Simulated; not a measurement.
**Run report: KLiCdPb, molecular dynamics (part 1 of 2)**

The run: molecular dynamics of KLiCdPb (defect cell, 4 atoms in the cell). Method and program: DFT with PBE, PAW plane waves, no spin polarisation.

The structure is a cell with a generated defect. Figures and captions count atoms from 1; the log counts them from 0 in places.

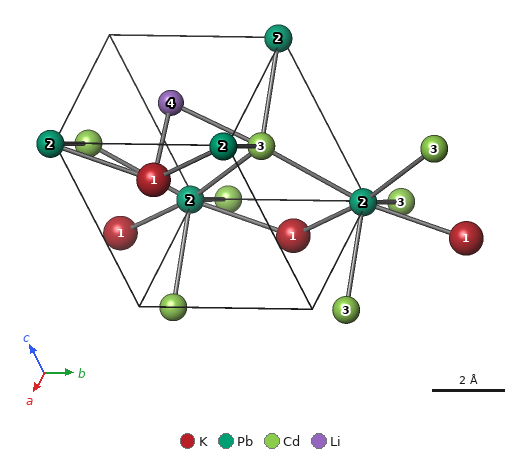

*The starting structure (ball-and-stick view of the reduced cell, seen at an oblique angle; bonded neighbours outside the cell are drawn too; atoms are numbered from 1 in the order of the input).*

### Results in brief

```csv
quantity,value
outcome,finished
mean temperature over the second half,816 K
trajectory,"30 steps, 30 fs"
ensemble,nvt_nose_hoover
temperature in the input,300.0 K
time step,1.0 fs
electrons treated,46
potential energy (free energy of the electrons) (last step),−21903.0137 eV
Fermi energy (last step),8.373 eV
largest force (length of the vector) (last step),1.437 eV/Å
hardware,"2 threads of an Arm (aarch64) CPU, shared host"
wall time,74 s (CPU time 2.4 min)
peak memory,0.45 GiB
```

### Remarks

Spin–orbit coupling is left out, which matters for Pb. So short a trajectory is not equilibrated. The temperature stays far from the 300 K of the thermostat over the second half: the run isn't equilibrated.

### Input file
```yaml
crystal:
  lattice:
    - [-0.031517, 3.649698, 3.64619]
    - [3.75417, -0.01018, 3.624853]
    - [3.786512, 3.660704, -0.042522]
  atoms:
    - { symbol: K, position: [0.196508, 0.311333, 0.338259] }
    - { symbol: Pb, position: [0.971523, 0.020967, 0.991717] }
    - { symbol: Cd, position: [0.695411, 0.78744, 0.745982] }
    - { symbol: Li, position: [0.502371, 0.446436, 0.474443] }
kpoints:
  mp_grid: { grid: [4, 4, 4] }
magnetization:
  spin_polarized: false
scf:
  occupations: { method: fermi_dirac, width: 0.05 }
hamiltonian:
  pseudopotentials: { kind: paw }
  xc: pbe
basis:
  ecutwfc: 420
md:
  timestep: 1.0
  n_steps: 30
  ensemble: nvt_nose_hoover
  temperature: 300.0
  initial_velocities: maxwell_boltzmann
  seed: 655562
```

Run as:
```bash
dft run input.yaml --threads 2 --pin off --max-ram 2560MiB --backend cpu --events-out ev --progress --plain --runs-dir out
```

### What the program printed
```
Warning: md: disabling space-group detection — thermal motion breaks the input geometry's symmetry, so no spatial operation reduces the k-mesh or symmetrises the density; time reversal is kept, so that k and −k are solved as one point where they differ and the mesh holds both, and exact exchange and, on two spinor components, a DFT+U term hold to it where the run has them: on two components no moment then forms, and a state that bears one, which a typed moment (crystal.atoms[].spin; refused beside efield: under a hybrid functional) reaches, can lie lower, under hf by electronvolts; crystal.symmetry.detect: false (a key that needs symmetry detection or time reversal refuses this as the deck is read) with time_reversal: false beside it drops time reversal too
Engine: dft, aarch64-unknown-linux-gnu
Pseudopotentials: kind: paw
Pseudopotential: K, paw, valence charge 9, recommended cutoff 420 eV (normal), K.paw
Pseudopotential: Pb, paw, valence charge 14, recommended cutoff 420 eV (normal), Pb.paw
Pseudopotential: Cd, paw, valence charge 20, recommended cutoff 420 eV (normal), Cd.paw
Pseudopotential: Li, paw, valence charge 3, recommended cutoff 420 eV (normal), Li.paw
Functional definition: PBE
  parameter kappa = 0.804
  parameter beta = 0.06672455060314922
  exchange = pbe_x(kappa = kappa, mu = beta*pi^2/3)
  correlation = pbe_c(beta = beta)
Crystal: 4 atoms, lattice volume = 101.345 Å³
Basis set: ecut = 420 eV, 1981 PW (Γ), exchange–correlation on 72×72×72 points (8 copies of the dense FFT grid, shifted against one another)
Bands: 28, of which v1, the nominal top of the filled ones, is band 23 counted from 1 (22 counted from 0)
Symmetry: 1 space group operations
k-points: 36 of 64 (time reversal used)
Non-local potential: K, projectors of the file, l = 0: 3, l = 1: 2, l = 2: 2
Non-local potential: Pb, projectors of the file, l = 0: 2, l = 1: 2, l = 2: 2, l = 3: 2
Non-local potential: Cd, projectors of the file, l = 0: 3, l = 1: 2, l = 2: 2, l = 3: 1
Non-local potential: Li, projectors of the file, l = 0: 3, l = 1: 2, l = 2: 1
PAW form: soft (Blöchl's): semilocal exchange-correlation on the pseudo side does not see the compensation charge
PAW one-centre angular grid: K, 110 points (default); XC on 64 Gauss nodes
PAW one-centre angular grid: Pb, 590 points (default); XC on 64 Gauss nodes
PAW one-centre angular grid: Cd, 590 points (default); XC on 64 Gauss nodes
PAW one-centre angular grid: Li, 110 points (default); XC on 64 Gauss nodes
Initial density: superposition of atomic densities (neutral atoms: chi_scale 0, normalization atom), corrected by the library's trained network
Initial wavefunctions: pseudopotential atomic-orbital guess
Functional: x = pbe(κ = 0.804, μ = 0.2195149727645171), c = pbe(β = 0.06672455060314922)
SCF iter   1: F=—  HF=-21902.610580 eV  |F-HF|=—  |Δ(HF+E_count)|=         —  Δρ=2.14e-3  dr2=7.38e-3  ethr=1.77e-3  ⟨swp⟩=7.5  Hψ=4641  notcnv=0
preconditioner: auto → Kerker (q_TF=auto, 2.392 Å⁻¹)  [metal: Δε(μ)=0.059 eV  Ē_g=13.634 eV  σ=0.050 eV  W_gap=0.28  n_scr=20 (ndim 8)  ℏωp=21.5 eV  f_vac=0.000  D(μ)=1.07/eV (n_scr^D=0)]
SCF iter   2: F=—  HF=-21902.610536 eV  |F-HF|=—  |Δ(HF+E_count)|=   4.39e-5  Δρ=1.30e-3  dr2=3.33e-3  ethr=1.60e-5  ⟨swp⟩=2.9  Hψ=1934  notcnv=0  defer=3
SCF iter   3: F=—  HF=-21902.610183 eV  |F-HF|=—  |Δ(HF+E_count)|=   3.53e-4  Δρ=4.59e-4  dr2=4.56e-4  ethr=7.25e-6  ⟨swp⟩=2.9  Hψ=1566  notcnv=0  defer=3
SCF iter   4: F=—  HF=-21902.610146 eV  |F-HF|=—  |Δ(HF+E_count)|=   3.70e-5  Δρ=1.84e-4  dr2=8.29e-5  ethr=9.92e-7  ⟨swp⟩=2.0  Hψ=1301  notcnv=0  defer=3
SCF iter   5: F=—  HF=-21902.610127 eV  |F-HF|=—  |Δ(HF+E_count)|=   1.94e-5  Δρ=7.33e-5  dr2=9.79e-6  ethr=1.80e-7  ⟨swp⟩=2.0  Hψ=1312  notcnv=0  defer=3
SCF iter   6: F=—  HF=-21902.610098 eV  |F-HF|=—  |Δ(HF+E_count)|=   2.95e-5  Δρ=2.52e-5  dr2=1.12e-6  ethr=2.13e-8  ⟨swp⟩=2.9  Hψ=1805  notcnv=0  defer=3
SCF iter   7: F=—  HF=-21902.610109 eV  |F-HF|=—  |Δ(HF+E_count)|=   1.11e-5  Δρ=7.71e-6  dr2=1.07e-7  ethr=2.42e-9  ⟨swp⟩=2.4  Hψ=1470  notcnv=0  defer=3
SCF iter   8: F=—  HF=-21902.610109 eV  |F-HF|=—  |Δ(HF+E_count)|=   1.71e-9  Δρ=2.09e-6  dr2=8.39e-9  ethr=2.33e-10  ⟨swp⟩=2.8  Hψ=1620  notcnv=0  defer=3
SCF iter   9: F=-21902.610109 eV  HF=-21902.610109 eV  |F-HF|=2.11e-10  |Δ(HF+E_count)|=  3.60e-10  Δρ=8.28e-7  dr2=1.17e-9  ethr=8.70e-12  ⟨swp⟩=4.0  Hψ=3136  notcnv=0
SCF 1 converged in 9 iterations: F = -21902.610109 eV  dr2 = 1.17e-9
  greatest PAW one-centre occupation: 1.000 electrons in one spin orbital (limit 2), on the Cd atom at site 2 (counted from 0), in its partial waves of l = 0
md step     0: t =     0.00 fs  T =   300.0 K  F+E_penalty+E_count = -21902.61010865 eV  E_kin = 0.116334 eV  conserved = -21902.49377466 eV  (9 SCF iters)
Initial density: handed on by an earlier stage of this run
Initial wavefunctions: those handed on with the density
iter 1 solved again at ethr=2.52e-7 eV; its pass at ethr=3.10e-3 eV (dr2=1.16e-4 eV) is discarded
SCF iter   1: F=—  HF=-21902.593840 eV  |F-HF|=—  |Δ(HF+E_count)|=         —  Δρ=2.85e-4  dr2=1.29e-4  ethr=2.52e-7  ⟨swp⟩=2.6  Hψ=5360  notcnv=0
preconditioner: auto → Kerker (q_TF=auto, 2.392 Å⁻¹)  [metal: Δε(μ)=0.051 eV  Ē_g=13.639 eV  σ=0.050 eV  W_gap=0.24  n_scr=20 (ndim 8)  ℏωp=21.5 eV  f_vac=0.000  D(μ)=1.11/eV (n_scr^D=0)]
SCF iter   2: F=—  HF=-21902.593823 eV  |F-HF|=—  |Δ(HF+E_count)|=   1.69e-5  Δρ=1.50e-4  dr2=4.77e-5  ethr=2.52e-7  ⟨swp⟩=2.0  Hψ=1115  notcnv=0
SCF iter   3: F=—  HF=-21902.593805 eV  |F-HF|=—  |Δ(HF+E_count)|=   1.79e-5  Δρ=3.60e-5  dr2=3.68e-6  ethr=1.04e-7  ⟨swp⟩=2.0  Hψ=1442  notcnv=0
SCF iter   4: F=—  HF=-21902.593800 eV  |F-HF|=—  |Δ(HF+E_count)|=   5.47e-6  Δρ=1.10e-5  dr2=1.84e-7  ethr=8.00e-9  ⟨swp⟩=2.0  Hψ=1280  notcnv=0
SCF iter   5: F=—  HF=-21902.593800 eV  |F-HF|=—  |Δ(HF+E_count)|=   5.66e-8  Δρ=3.50e-6  dr2=1.55e-8  ethr=4.00e-10  ⟨swp⟩=2.0  Hψ=1442  notcnv=0
SCF iter   6: F=-21902.593800 eV  HF=-21902.593800 eV  |F-HF|=9.97e-10  |Δ(HF+E_count)|=   6.83e-9  Δρ=1.89e-6  dr2=3.75e-9  ethr=8.70e-12  ⟨swp⟩=4.7  Hψ=3405  notcnv=0
SCF 2 converged in 6 iterations: F = -21902.593800 eV  dr2 = 3.75e-9
md step     1: t =     1.00 fs  T =   258.0 K  F+E_penalty+E_count = -21902.59380009 eV  E_kin = 0.100035 eV  conserved = -21902.49376572 eV  (6 SCF iters)
[... from here on the SCF iterations and repeated set-up lines of each step are left out, up to the last step ...]
SCF 3 converged in 6 iterations: F = -21902.579682 eV  dr2 = 1.34e-9
md step     2: t =     2.00 fs  T =   221.6 K  F+E_penalty+E_count = -21902.57968158 eV  E_kin = 0.085927 eV  conserved = -21902.49375774 eV  (6 SCF iters)
SCF 4 converged in 6 iterations: F = -21902.567881 eV  dr2 = 2.75e-9
md step     3: t =     3.00 fs  T =   191.2 K  F+E_penalty+E_count = -21902.56788076 eV  E_kin = 0.074140 eV  conserved = -21902.49375092 eV  (6 SCF iters)
SCF 5 converged in 6 iterations: F = -21902.558506 eV  dr2 = 1.62e-9
md step     4: t =     4.00 fs  T =   167.1 K  F+E_penalty+E_count = -21902.55850641 eV  E_kin = 0.064781 eV  conserved = -21902.49374540 eV  (6 SCF iters)
SCF 6 converged in 2 iterations: F = -21902.551646 eV  dr2 = 7.98e-10
md step     5: t =     5.00 fs  T =   149.4 K  F+E_penalty+E_count = -21902.55164647 eV  E_kin = 0.057940 eV  conserved = -21902.49374133 eV  (2 SCF iters)
SCF 7 converged in 2 iterations: F = -21902.547366 eV  dr2 = 3.11e-9
md step     6: t =     6.00 fs  T =   138.4 K  F+E_penalty+E_count = -21902.54736626 eV  E_kin = 0.053682 eV  conserved = -21902.49373880 eV  (2 SCF iters)
SCF 8 converged in 3 iterations: F = -21902.545707 eV  dr2 = 2.87e-10
md step     7: t =     7.00 fs  T =   134.2 K  F+E_penalty+E_count = -21902.54570706 eV  E_kin = 0.052047 eV  conserved = -21902.49373784 eV  (3 SCF iters)
SCF 9 converged in 2 iterations: F = -21902.546685 eV  dr2 = 3.87e-10
md step     8: t =     8.00 fs  T =   136.8 K  F+E_penalty+E_count = -21902.54668521 eV  E_kin = 0.053054 eV  conserved = -21902.49373845 eV  (2 SCF iters)
SCF 10 converged in 2 iterations: F = -21902.550292 eV  dr2 = 8.86e-10
md step     9: t =     9.00 fs  T =   146.2 K  F+E_penalty+E_count = -21902.55029164 eV  E_kin = 0.056695 eV  conserved = -21902.49374067 eV  (2 SCF iters)
SCF 11 converged in 5 iterations: F = -21902.556492 eV  dr2 = 3.19e-9
md step    10: t =    10.00 fs  T =   162.3 K  F+E_penalty+E_count = -21902.55649188 eV  E_kin = 0.062938 eV  conserved = -21902.49374444 eV  (5 SCF iters)
SCF 12 converged in 3 iterations: F = -21902.565227 eV  dr2 = 2.16e-9
md step    11: t =    11.00 fs  T =   185.0 K  F+E_penalty+E_count = -21902.56522665 eV  E_kin = 0.071726 eV  conserved = -21902.49374967 eV  (3 SCF iters)
SCF 13 converged in 2 iterations: F = -21902.576413 eV  dr2 = 2.74e-9
md step    12: t =    12.00 fs  T =   214.0 K  F+E_penalty+E_count = -21902.57641277 eV  E_kin = 0.082978 eV  conserved = -21902.49375631 eV  (2 SCF iters)
SCF 14 converged in 3 iterations: F = -21902.589945 eV  dr2 = 4.72e-10
md step    13: t =    13.00 fs  T =   249.1 K  F+E_penalty+E_count = -21902.58994473 eV  E_kin = 0.096592 eV  conserved = -21902.49376423 eV  (3 SCF iters)
SCF 15 converged in 2 iterations: F = -21902.605696 eV  dr2 = 2.99e-9
md step    14: t =    14.00 fs  T =   290.0 K  F+E_penalty+E_count = -21902.60569646 eV  E_kin = 0.112443 eV  conserved = -21902.49377327 eV  (2 SCF iters)
SCF 16 converged in 3 iterations: F = -21902.623524 eV  dr2 = 6.02e-10
md step    15: t =    15.00 fs  T =   336.2 K  F+E_penalty+E_count = -21902.62352353 eV  E_kin = 0.130386 eV  conserved = -21902.49378330 eV  (3 SCF iters)
SCF 17 converged in 2 iterations: F = -21902.643265 eV  dr2 = 1.43e-9
md step    16: t =    16.00 fs  T =   387.5 K  F+E_penalty+E_count = -21902.64326548 eV  E_kin = 0.150260 eV  conserved = -21902.49379411 eV  (2 SCF iters)
SCF 18 converged in 2 iterations: F = -21902.664748 eV  dr2 = 3.01e-9
md step    17: t =    17.00 fs  T =   443.3 K  F+E_penalty+E_count = -21902.66474838 eV  E_kin = 0.171887 eV  conserved = -21902.49380545 eV  (2 SCF iters)
SCF 19 converged in 3 iterations: F = -21902.687787 eV  dr2 = 1.87e-10
md step    18: t =    18.00 fs  T =   503.0 K  F+E_penalty+E_count = -21902.68778738 eV  E_kin = 0.195073 eV  conserved = -21902.49381722 eV  (3 SCF iters)
SCF 20 converged in 2 iterations: F = -21902.712189 eV  dr2 = 1.58e-9
md step    19: t =    19.00 fs  T =   566.3 K  F+E_penalty+E_count = -21902.71218930 eV  E_kin = 0.219614 eV  conserved = -21902.49382927 eV  (2 SCF iters)
SCF 21 converged in 6 iterations: F = -21902.737755 eV  dr2 = 2.83e-9
md step    20: t =    20.00 fs  T =   632.6 K  F+E_penalty+E_count = -21902.73775514 eV  E_kin = 0.245297 eV  conserved = -21902.49384142 eV  (6 SCF iters)
SCF 22 converged in 3 iterations: F = -21902.764282 eV  dr2 = 8.38e-10
md step    21: t =    21.00 fs  T =   701.2 K  F+E_penalty+E_count = -21902.76428244 eV  E_kin = 0.271898 eV  conserved = -21902.49385361 eV  (3 SCF iters)
SCF 23 converged in 3 iterations: F = -21902.791568 eV  dr2 = 5.46e-10
md step    22: t =    22.00 fs  T =   771.5 K  F+E_penalty+E_count = -21902.79156755 eV  E_kin = 0.299189 eV  conserved = -21902.49386571 eV  (3 SCF iters)
SCF 24 converged in 3 iterations: F = -21902.819408 eV  dr2 = 5.62e-10
md step    23: t =    23.00 fs  T =   843.1 K  F+E_penalty+E_count = -21902.81940765 eV  E_kin = 0.326939 eV  conserved = -21902.49387755 eV  (3 SCF iters)
SCF 25 converged in 2 iterations: F = -21902.847603 eV  dr2 = 3.35e-9
md step    24: t =    24.00 fs  T =   915.2 K  F+E_penalty+E_count = -21902.84760261 eV  E_kin = 0.354914 eV  conserved = -21902.49388901 eV  (2 SCF iters)
SCF 26 converged in 3 iterations: F = -21902.875957 eV  dr2 = 1.49e-9
md step    25: t =    25.00 fs  T =   987.4 K  F+E_penalty+E_count = -21902.87595662 eV  E_kin = 0.382878 eV  conserved = -21902.49390009 eV  (3 SCF iters)
SCF 27 converged in 2 iterations: F = -21902.904280 eV  dr2 = 1.51e-9
md step    26: t =    26.00 fs  T =  1058.8 K  F+E_penalty+E_count = -21902.90427956 eV  E_kin = 0.410600 eV  conserved = -21902.49391067 eV  (2 SCF iters)
SCF 28 converged in 3 iterations: F = -21902.932388 eV  dr2 = 1.38e-9
md step    27: t =    27.00 fs  T =  1129.1 K  F+E_penalty+E_count = -21902.93238831 eV  E_kin = 0.437852 eV  conserved = -21902.49392075 eV  (3 SCF iters)
SCF 29 converged in 2 iterations: F = -21902.960108 eV  dr2 = 3.81e-9
md step    28: t =    28.00 fs  T =  1197.6 K  F+E_penalty+E_count = -21902.96010769 eV  E_kin = 0.464408 eV  conserved = -21902.49393041 eV  (2 SCF iters)
SCF 30 converged in 3 iterations: F = -21902.987271 eV  dr2 = 4.47e-10
md step    29: t =    29.00 fs  T =  1263.7 K  F+E_penalty+E_count = -21902.98727131 eV  E_kin = 0.490053 eV  conserved = -21902.49393959 eV  (3 SCF iters)
iter 1 solved again at ethr=1.43e-6 eV; its pass at ethr=3.10e-3 eV (dr2=6.57e-4 eV) is discarded
SCF iter   1: F=—  HF=-21903.013901 eV  |F-HF|=—  |Δ(HF+E_count)|=         —  Δρ=6.03e-4  dr2=6.25e-4  ethr=1.43e-6  ⟨swp⟩=2.1  Hψ=5311  notcnv=0
preconditioner: auto → Kerker (q_TF=auto, 2.392 Å⁻¹)  [metal: Δε(μ)=0.114 eV  Ē_g=13.605 eV  σ=0.050 eV  W_gap=0.47  n_scr=20 (ndim 8)  ℏωp=21.5 eV  f_vac=0.000  D(μ)=1.36/eV (n_scr^D=8)]
SCF iter   2: F=—  HF=-21903.013804 eV  |F-HF|=—  |Δ(HF+E_count)|=   9.66e-5  Δρ=3.41e-4  dr2=2.60e-4  ethr=1.36e-6  ⟨swp⟩=2.0  Hψ=1082  notcnv=0
SCF iter   3: F=—  HF=-21903.013731 eV  |F-HF|=—  |Δ(HF+E_count)|=   7.38e-5  Δρ=7.77e-5  dr2=1.73e-5  ethr=5.65e-7  ⟨swp⟩=2.0  Hψ=1441  notcnv=0
SCF iter   4: F=—  HF=-21903.013723 eV  |F-HF|=—  |Δ(HF+E_count)|=   7.67e-6  Δρ=2.48e-5  dr2=8.77e-7  ethr=3.75e-8  ⟨swp⟩=2.0  Hψ=1117  notcnv=0
SCF iter   5: F=—  HF=-21903.013722 eV  |F-HF|=—  |Δ(HF+E_count)|=   6.94e-7  Δρ=6.01e-6  dr2=5.55e-8  ethr=1.91e-9  ⟨swp⟩=2.0  Hψ=1450  notcnv=0
SCF iter   6: F=—  HF=-21903.013722 eV  |F-HF|=—  |Δ(HF+E_count)|=   3.89e-8  Δρ=1.96e-6  dr2=6.38e-9  ethr=1.21e-10  ⟨swp⟩=2.0  Hψ=1432  notcnv=0
SCF iter   7: F=-21903.013722 eV  HF=-21903.013722 eV  |F-HF|=3.42e-10  |Δ(HF+E_count)|=   2.59e-9  Δρ=9.00e-7  dr2=8.72e-10  ethr=8.70e-12  ⟨swp⟩=4.0  Hψ=3257  notcnv=0
SCF 31 converged in 7 iterations: F = -21903.013722 eV  dr2 = 8.72e-10
md step    30: t =    30.00 fs  T =  1327.0 K  F+E_penalty+E_count = -21903.01372230 eV  E_kin = 0.514579 eV  conserved = -21902.49394824 eV  (7 SCF iters)
```

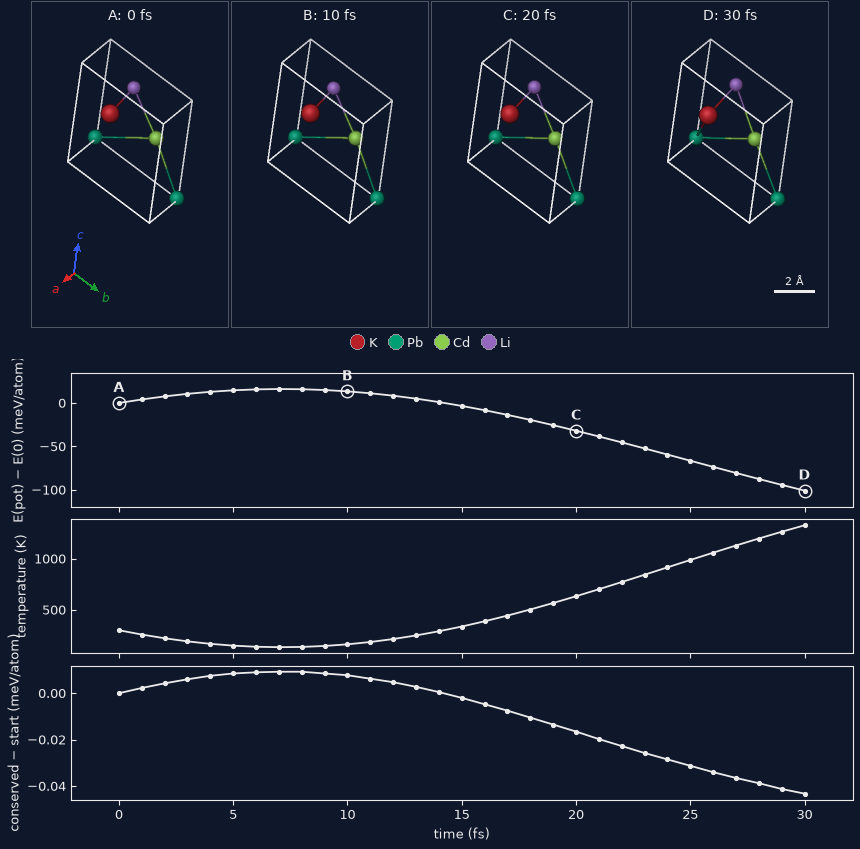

*Frames of the molecular dynamics (ball-and-stick, reduced simulation cell, seen slightly off an axis) above the curves, on which the letters mark them.*

The trajectory kept here has 31 frames over 30 fs. The temperature starts at 300 K, ranges from 134 to 1327 K and averages 816 K over the second half. The potential energy ends 100.9 meV/atom below its first value. The conserved quantity stays within 0.052 meV/atom. With the common drift removed, the root-mean-square displacement is 0.14 Å.

```
SCF converged after 7 iterations
Free energy (F): -21903.013722 eV
Harris-Foulkes:  -21903.013722 eV  (|F-HF|=3.42e-10)
Internal energy: -21903.001940 eV  (E = F + TS)
E sigma→0 (E₀):  -21903.007831 eV
Entropy (-TS):   -0.011782 eV (-2.946 meV/atom)
Fermi energy:    8.372689 eV
--- Per-component energies (eV) ---
  E_band       = -724.064383
  E_kinetic    = 1074.468190
  E_local      = -5746.064905  (includes V_loc(G=0)·N_el)
  E_nonlocal   = 360.798360
  E_hartree    = 2519.648514
  E_xc         = -544.210053
  E_vxc        = -534.225831  (∫ρ·V_xc dr)
  E_paw        = -15292.571289  (= ΣΔE_a)
  E_vpaw       = -918.339146  (= ΣTr[D̂ρ^β])
  E_aug_tail   = 0.000076  (compensation charges beyond the density's cutoff)
  E_ewald      = -4275.070832
  E_smearing   = -0.011782  (= −TS)
  E_closure    = 0.000000  (closes the sum)
  Σ components = -21903.013722   (vs F -21903.013722, Δ=0.00e0)
--- Forces (eV/Å), atoms counted from 1 ---
  atom   1  K     -1.32963903    -0.53999887    -0.07210055
  atom   2  Pb     0.94205418     0.09360874     0.01249301
  atom   3  Cd     0.01398689     0.36281551    -0.11705491
  atom   4  Li     0.37358883     0.08356789     0.17665793
  max |Σ_I F_I| component: 9.14e-6 eV/Å
--- MD trajectory: 30 steps, t = 0.0 → 30.0 fs ---
  final state: T = 1327.0 K   F+E_penalty+E_count = -21903.01372230 eV   E_kin = 0.514579 eV
  conserved energy: peak-to-peak 2.104e-4 eV (5.260e-5 eV/atom) over 30.0 fs
```

### File md.tsv
```
# step	time_fs	lagrangian_ev	e_kin_ev	conserved_ev	temperature_k	n_scf	instantaneous_pressure_gpa	pulay_correction_pressure_gpa	volume_ang3	basis_selection	selection_volumetric_strain	selection_max_deviatoric_strain	pulay_correction_read	pulay_correction_kernel_widenings	a_ang	b_ang	c_ang	alpha_deg	beta_deg	gamma_deg	quantum_kinetic_energy_ev	gyration_radius_ang	target_temperature_k	e_deformation_potential
0	0.000000	-2.1902610109e4	1.1633399904e-1	-2.1902493775e4	300.0000	9	nan	nan	nan	nan	nan	nan	nan	nan	nan	nan	nan	nan	nan	nan	nan	nan	nan	0.0000000000e0
1	1.000000	-2.1902593800e4	1.0003471793e-1	-2.1902493766e4	257.9677	6	nan	nan	nan	nan	nan	nan	nan	nan	nan	nan	nan	nan	nan	nan	nan	nan	nan	0.0000000000e0
2	2.000000	-2.1902579682e4	8.5927006329e-2	-2.1902493758e4	221.5870	6	nan	nan	nan	nan	nan	nan	nan	nan	nan	nan	nan	nan	nan	nan	nan	nan	nan	0.0000000000e0
3	3.000000	-2.1902567881e4	7.4139536359e-2	-2.1902493751e4	191.1897	6	nan	nan	nan	nan	nan	nan	nan	nan	nan	nan	nan	nan	nan	nan	nan	nan	nan	0.0000000000e0
4	4.000000	-2.1902558506e4	6.4781380224e-2	-2.1902493745e4	167.0570	6	nan	nan	nan	nan	nan	nan	nan	nan	nan	nan	nan	nan	nan	nan	nan	nan	nan	0.0000000000e0
5	5.000000	-2.1902551646e4	5.7940351345e-2	-2.1902493741e4	149.4155	2	nan	nan	nan	nan	nan	nan	nan	nan	nan	nan	nan	nan	nan	nan	nan	nan	nan	0.0000000000e0
6	6.000000	-2.1902547366e4	5.3681753550e-2	-2.1902493739e4	138.4335	2	nan	nan	nan	nan	nan	nan	nan	nan	nan	nan	nan	nan	nan	nan	nan	nan	nan	0.0000000000e0
7	7.000000	-2.1902545707e4	5.2047305801e-2	-2.1902493738e4	134.2186	3	nan	nan	nan	nan	nan	nan	nan	nan	nan	nan	nan	nan	nan	nan	nan	nan	nan	0.0000000000e0
8	8.000000	-2.1902546685e4	5.3054321812e-2	-2.1902493738e4	136.8155	2	nan	nan	nan	nan	nan	nan	nan	nan	nan	nan	nan	nan	nan	nan	nan	nan	nan	0.0000000000e0
```
